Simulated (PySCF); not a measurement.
```xyz
4
charge 0, multiplicity 1
H     1.0052   -0.0015    1.8199
N     0.6218   -0.7355    1.2371
H     1.3823   -1.3657    1.0143
H    -0.0363   -1.2534    1.8062
```

Describe the molecule in this file.

Formula NH₃. The point group is C3v. Coordination: 1 N trigonal pyramidal.

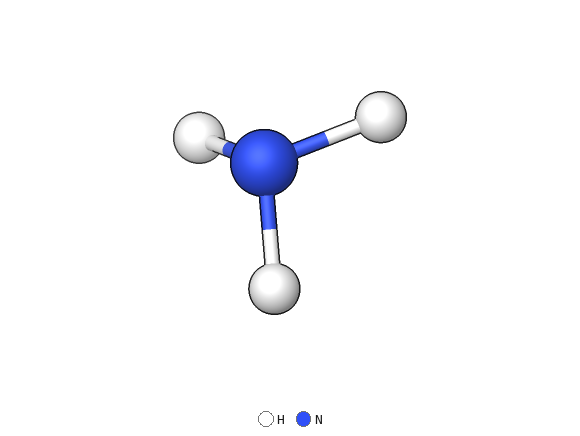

Source: calculation with PySCF.

A run of the PBE0-D4/def2-TZVP vibrational analysis behind this (4 atoms in its input) took 6.1 s on 4 threads of Arm Neoverse V1. The host was shared with other jobs, which can slow a run.
